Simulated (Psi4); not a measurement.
**Run report: SnS, excited-state calculation (part 1 of 2)**

System: SnS, SMILES [S][Sn].
Method: TDHF/LANL2DZ, UHF, core potentials LANL2DZ (Psi4 1.11).

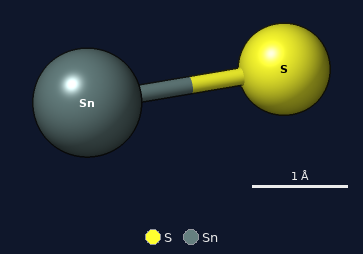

The input geometry (ball-and-stick view, seen at a tilt). Sticks mark near contacts. Bond lengths as drawn: S–Sn 2.21 Å.

Input file (ssn.py)
```python
import psi4

psi4.set_memory(1600000000)
psi4.set_num_threads(1)
psi4.set_output_file('psi4.out', False)

molecule = psi4.geometry("""
0 1
S      0.000000     0.000000     0.000000
Sn     0.000000     0.000000     2.209026
symmetry c1
""")

psi4.set_options({
    'basis': 'LANL2DZ',
    'reference': 'uhf',
    'scf_type': 'pk',
    'save_jk': True,
    'e_convergence': 1e-05,
    'print_mos': True,
    'damping_percentage': 10,
    'maxiter': 60,
})

from psi4.driver.procrouting.response.scf_response import tdscf_excitations
result, w = psi4.energy("scf", return_wfn=True)
states = tdscf_excitations(w, states=10, tda=False)
for k, s in enumerate(states, 1):
    print(f"root {k}: {s['EXCITATION ENERGY'] * 27.211386:.4f} eV  f = {s['OSCILLATOR STRENGTH (LEN)']:.4f}  {s['SYMMETRY']}")
print('E =', round(result, 9))
```

Machine: 1 thread of Intel Xeon (Sapphire Rapids), 64 GiB of memory available, shared host.

Run as:
```bash
python ssn.py
```

Log
```
Psi4 1.11 release

   => Loading Basis Set <=

    Name: LANL2DZ
    Role: ORBITAL
    Keyword: BASIS

    !!!  WARNING: ECP capability is in beta. Please check occupations closely.  !!!

         ---------------------------------------------------------
                                   SCF
                              UHF Reference
                        1 Threads,   1525 MiB Core
         ---------------------------------------------------------

  ==> Geometry <==

    Molecular point group: c1
    Full point group: C_inf_v

    Geometry (in Angstrom), charge = 0, multiplicity = 1:

       Center              X                  Y                   Z               Mass
    ------------   -----------------  -----------------  -----------------  -----------------
         S            0.000000000000     0.000000000000    -1.743989129739    31.972071174400
         SN           0.000000000000     0.000000000000     0.465036870261   119.902201630000

  Running in c1 symmetry.

  Rotational constants: A = ************  B =      0.13686  C =      0.13686 [cm^-1]
  Rotational constants: A = ************  B =   4103.00293  C =   4103.00293 [MHz]
  Nuclear repulsion =    5.749254674268206

  Charge       = 0
  Multiplicity = 1
  Electrons    = 10
  Nalpha       = 5
  Nbeta        = 5

  ==> Algorithm <==

  SCF Algorithm Type is PK.
  DIIS enabled.
  MOM disabled.
  Fractional occupation disabled.
  Guess Type is SAD.
  Energy threshold   = 1.00e-05
  Density threshold  = 1.00e-06
  Integral threshold = 1.00e-12

  ==> Primary Basis <==

  Basis Set: LANL2DZ
    Blend: LANL2DZ
    Number of shells: 8
    Number of basis functions: 16
    Number of Cartesian functions: 16
    Spherical Harmonics?: false
    Max angular momentum: 1

  Core potential: LANL2DZ
    Number of shells: 7
    Number of ECP primitives: 36
    Number of ECP core electrons: 56
    Max angular momentum: 3

  ==> Integral Setup <==

  Using in-core PK algorithm.
   Calculation information:
      Number of atoms:                   2
      Number of AO shells:               8
      Number of primitives:             12
      Number of atomic orbitals:        16
      Number of basis functions:        16

      Integral cutoff                 1.00e-12
      Number of threads:                 1

  Performing in-core PK
  Using 18632 doubles for integral storage.
  We computed 666 shell quartets total.
  Whereas there are 666 unique shell quartets.

  ==> DiskJK: Disk-Based J/K Matrices <==

    J tasked:                  Yes
    K tasked:                  Yes
    wK tasked:                  No
    Memory [MiB]:             1144
    Schwarz Cutoff:          1E-12

  Minimum eigenvalue in the overlap matrix is 5.5803210046E-02.
  Reciprocal condition number of the overlap matrix is 1.8894111122E-02.
    Using symmetric orthogonalization.

  ==> Pre-Iterations <==

  SCF Guess: Superposition of Atomic Densities via on-the-fly atomic UHF (no occupation information).

   -------------------------
    Irrep   Nso     Nmo
   -------------------------
     A         16      16
   -------------------------
    Total      16      16
   -------------------------

  ==> Iterations <==

                        Total Energy        Delta E     RMS |[F,P]|

   @UHF iter SAD:   -11.82564030016511   -1.18256e+01   0.00000e+00
   @UHF iter   1:   -13.08272106877344   -1.25708e+00   1.81168e-02 ADIIS/DIIS
   @UHF iter   2:   -13.09187099399455   -9.14993e-03   1.85118e-02 ADIIS/DIIS/DAMP=10%
   @UHF iter   3:   -13.12969788875007   -3.78269e-02   8.68898e-04 ADIIS/DIIS/DAMP=10%
   @UHF iter   4:   -13.16797416928359   -3.82763e-02   9.94115e-04 ADIIS/DIIS/DAMP=10%
   @UHF iter   5:   -13.16630306439041    1.67110e-03   2.74849e-04 ADIIS/DIIS/DAMP=10%
   @UHF iter   6:   -13.16943525236175   -3.13219e-03   7.18960e-05 DIIS/DAMP=10%
   @UHF iter   7:   -13.16875538938941    6.79863e-04   1.35009e-05 DIIS/DAMP=10%
   @UHF iter   8:   -13.16883690366419   -8.15143e-05   7.32179e-06 DIIS/DAMP=10%
   @UHF iter   9:   -13.16886980801753   -3.29044e-05   4.07073e-06 DIIS/DAMP=10%
   @UHF iter  10:   -13.16887416167861   -4.35366e-06   1.22646e-06 DIIS/DAMP=10%
   @UHF iter  11:   -13.16886321868063    1.09430e-05   6.41220e-07 DIIS/DAMP=10%
   @UHF iter  12:   -13.16886495400685   -1.73533e-06   6.07646e-07 DIIS/DAMP=10%
  Energy and wave function converged.

  ==> Post-Iterations <==

   @Spin Contamination Metric:  -1.687538997E-14
   @S^2 Expected:                0.000000000E+00
   @S^2 Observed:               -1.687538997E-14
   @S   Expected:                0.000000000E+00
   @S   Observed:                0.000000000E+00

    Orbital Energies [Eh]
    ---------------------

    Alpha Occupied:

       1A     -0.902601     2A     -0.540591     3A     -0.352346
       4A     -0.352344     5A     -0.352250

    Alpha Virtual:

       6A     -0.003482     7A     -0.003482     8A      0.113857
       9A      0.314808    10A      0.314808    11A      0.378687
      12A      0.748644    13A      0.748644    14A      0.755279
      15A      7.032672    16A     11.608658

    Beta Occupied:

       1A     -0.902601     2A     -0.540591     3A     -0.352346
       4A     -0.352344     5A     -0.352250

    Beta Virtual:

       6A     -0.003482     7A     -0.003482     8A      0.113857
       9A      0.314808    10A      0.314808    11A      0.378687
      12A      0.748644    13A      0.748644    14A      0.755279
      15A      7.032672    16A     11.608658

    Final Occupation by Irrep:
              A
    DOCC [     5 ]
    SOCC [     0 ]
    NA   [     5 ]
    NB   [     5 ]

  @UHF Final Energy:   -13.16886495400685

   => Energetics <=

    Nuclear Repulsion Energy =              5.7492546742682062
    One-Electron Energy =                 -32.8359791393177858
    Two-Electron Energy =                  13.9178595110427246
    Total Energy =                        -13.1688649540068532

  UHF NO Occupations:
  HONO-2 :    3  A 2.0000000
  HONO-1 :    4  A 2.0000000
  HONO-0 :    5  A 2.0000000
  LUNO+0 :    6  A 0.0000000
  LUNO+1 :    7  A 0.0000000
  LUNO+2 :    8  A 0.0000000
  LUNO+3 :    9  A 0.0000000

Computation Completed

Properties will be evaluated at   0.000000,   0.000000,   0.000000 [a0]

Properties computed using the SCF density matrix

 Multipole Moments:

 ------------------------------------------------------------------------------------
     Multipole            Electronic (a.u.)      Nuclear  (a.u.)        Total (a.u.)
 ------------------------------------------------------------------------------------

 L = 1.  Multiply by 2.5417464519 to convert [e a0] to [Debye]
 Dipole X            :         -0.0000001            0.0000000           -0.0000001
 Dipole Y            :          0.0000002            0.0000000            0.0000002
 Dipole Z            :         18.2394688          -16.2588016            1.9806671
 Magnitude           :                                                    1.9806671

 ------------------------------------------------------------------------------------

  ==> Alpha-Spin Molecular Orbitals <==

                            1            2            3            4            5

 1    S1 s          0.4855892    0.2245933   -0.0000113   -0.0000602    0.0660279
 2    S1 s          0.3992396    0.2863867   -0.0000190   -0.0001009    0.1108498
 3    S1 px         0.0000000   -0.0000000    0.4410018    0.0572464    0.0001281
 4    S1 py        -0.0000001    0.0000001    0.0572475   -0.4409941   -0.0003927
 5    S1 pz         0.1067811   -0.2160679    0.0000658    0.0003493   -0.3820901
 6    S1 px         0.0000000   -0.0000000    0.5048607    0.0655363    0.0001466
 7    S1 py        -0.0000000    0.0000001    0.0655371   -0.5048546   -0.0004497
 8    S1 pz         0.0442030   -0.1491509    0.0000657    0.0003487   -0.3813397
 9    SN2 s         0.0854591   -0.2466481   -0.0000192   -0.0001018    0.1113090
 10   SN2 s         0.1586771   -0.6349988   -0.0000760   -0.0004037    0.4414087
 11   SN2 px       -0.0000000    0.0000000    0.2148868    0.0278964    0.0000626
 12   SN2 py        0.0000001   -0.0000001    0.0278950   -0.2148980   -0.0001921
 13   SN2 pz       -0.1168008    0.0180562   -0.0000679   -0.0003603    0.3947766
 14   SN2 px       -0.0000000   -0.0000000    0.1465857    0.0190300    0.0000428
 15   SN2 py        0.0000000    0.0000000    0.0190286   -0.1465964   -0.0001312
 16   SN2 pz        0.0034739   -0.0483955   -0.0000212   -0.0001126    0.1236427

            Ene    -0.9026010   -0.5405915   -0.3523462   -0.3523435   -0.3522502
            Sym             A            A            A            A            A
            Occ             1            1            1            1            1

                            6            7            8            9           10

 1    S1 s          0.0000000    0.0000000    0.1866453    0.0000000    0.0000000
 2    S1 s          0.0000000    0.0000002    0.7858481    0.0000000    0.0000002
 3    S1 px         0.2198954    0.0286802   -0.0000000    0.0084220    0.0010948
 4    S1 py         0.0286792   -0.2199032    0.0000002    0.0010948   -0.0084220
 5    S1 pz        -0.0000001   -0.0000004    0.2184327   -0.0000000   -0.0000000
 6    S1 px         0.4317340    0.0563091   -0.0000001   -0.0883192   -0.0114806
 7    S1 py         0.0563075   -0.4317460    0.0000003   -0.0114807    0.0883184
 8    S1 pz        -0.0000001   -0.0000005    0.5829478    0.0000000    0.0000001
 9    SN2 s         0.0000000    0.0000001   -0.1181073   -0.0000000   -0.0000000
 10   SN2 s         0.0000001    0.0000004   -0.6381406   -0.0000000   -0.0000001
 11   SN2 px       -0.3794109   -0.0494832    0.0000001   -1.3319165   -0.1731367
 12   SN2 py       -0.0494835    0.3794093   -0.0000002   -0.1731368    1.3319152
 13   SN2 pz        0.0000001    0.0000003    0.0945691    0.0000000    0.0000001
 14   SN2 px       -0.6911284   -0.0901375   -0.0000001    1.2807308    0.1664834
 15   SN2 py       -0.0901382    0.6911229    0.0000002    0.1664832   -1.2807325
 16   SN2 pz        0.0000001    0.0000003    1.2737486    0.0000000    0.0000002

            Ene    -0.0034818   -0.0034817    0.1138573    0.3148084    0.3148084
            Sym             A            A            A            A            A
            Occ             0            0            0            0            0

                           11           12           13           14           15

 1    S1 s          0.1052612   -0.0000000   -0.0000002    0.1063363    2.0981747
 2    S1 s         -0.0009548   -0.0000001   -0.0000004    0.2408374   -2.8065165
 3    S1 px         0.0000000    1.2006714    0.1561273    0.0000006   -0.0000000
 4    S1 py        -0.0000000    0.1561272   -1.2006727   -0.0000019    0.0000000
 5    S1 pz         0.1962546    0.0000003    0.0000018   -1.2166363    0.2309574
 6    S1 px        -0.0000001   -1.2294138   -0.1598644   -0.0000005    0.0000000
 7    S1 py         0.0000002   -0.1598646    1.2294121    0.0000018   -0.0000000
 8    S1 pz         0.6389756   -0.0000004   -0.0000025    1.5194837   -0.8323217
 9    SN2 s        -0.0440294    0.0000000    0.0000000    0.0027705    0.2634943
 10   SN2 s        -0.3606145    0.0000002    0.0000010   -0.5849691    0.6705157
 11   SN2 px       -0.0000000   -0.0204464   -0.0026588   -0.0000000    0.0000000
 12   SN2 py        0.0000000   -0.0026587    0.0204470    0.0000000   -0.0000000
 13   SN2 pz        1.5497057   -0.0000001   -0.0000004    0.2156078   -0.3242704
 14   SN2 px       -0.0000000    0.2816149    0.0366193    0.0000001   -0.0000000
 15   SN2 py        0.0000001    0.0366193   -0.2816149   -0.0000004    0.0000000
 16   SN2 pz       -1.0635531   -0.0000000   -0.0000002    0.1658922   -0.6087923

            Ene     0.3786867    0.7486439    0.7486442    0.7552786    7.0326721
            Sym             A            A            A            A            A
            Occ             0            0            0            0            0

                          16

 1    S1 s          0.4531040
 2    S1 s         -0.8802896
 3    S1 px        -0.0000000
 4    S1 py         0.0000000
 5    S1 pz         0.0519209
 6    S1 px        -0.0000000
 7    S1 py         0.0000000
 8    S1 pz        -0.2378066
 9    SN2 s        -1.3627580
 10   SN2 s         1.4804617
 11   SN2 px       -0.0000000
 12   SN2 py        0.0000000
 13   SN2 pz       -0.0770557
 14   SN2 px        0.0000000
 15   SN2 py       -0.0000000
 16   SN2 pz       -0.3096420

            Ene    11.6086582
            Sym             A
            Occ             0

  ==> Beta-Spin Molecular Orbitals <==

                            1            2            3            4            5

 1    S1 s          0.4855892    0.2245933   -0.0000113   -0.0000602    0.0660279
 2    S1 s          0.3992396    0.2863867   -0.0000190   -0.0001009    0.1108498
 3    S1 px         0.0000000   -0.0000000    0.4410018    0.0572464    0.0001281
 4    S1 py        -0.0000001    0.0000001    0.0572475   -0.4409941   -0.0003927
 5    S1 pz         0.1067811   -0.2160679    0.0000658    0.0003493   -0.3820901
 6    S1 px         0.0000000   -0.0000000    0.5048607    0.0655363    0.0001466
 7    S1 py        -0.0000000    0.0000001    0.0655371   -0.5048546   -0.0004497
 8    S1 pz         0.0442030   -0.1491509    0.0000657    0.0003487   -0.3813397
 9    SN2 s         0.0854591   -0.2466481   -0.0000192   -0.0001018    0.1113090
 10   SN2 s         0.1586771   -0.6349988   -0.0000760   -0.0004037    0.4414087
 11   SN2 px       -0.0000000    0.0000000    0.2148868    0.0278964    0.0000626
 12   SN2 py        0.0000001   -0.0000001    0.0278950   -0.2148980   -0.0001921
 13   SN2 pz       -0.1168008    0.0180562   -0.0000679   -0.0003603    0.3947766
 14   SN2 px       -0.0000000   -0.0000000    0.1465857    0.0190300    0.0000428
 15   SN2 py        0.0000000    0.0000000    0.0190286   -0.1465964   -0.0001312
 16   SN2 pz        0.0034739   -0.0483955   -0.0000212   -0.0001126    0.1236427

            Ene    -0.9026010   -0.5405915   -0.3523462   -0.3523435   -0.3522502
            Sym             A            A            A            A            A
            Occ             1            1            1            1            1

                            6            7            8            9           10
```

The Psi4 run behind this (2 atoms in its input) took 2.4 s of wall time on one thread of Intel Xeon Platinum 8488C (Sapphire Rapids). The machine was shared with other jobs.
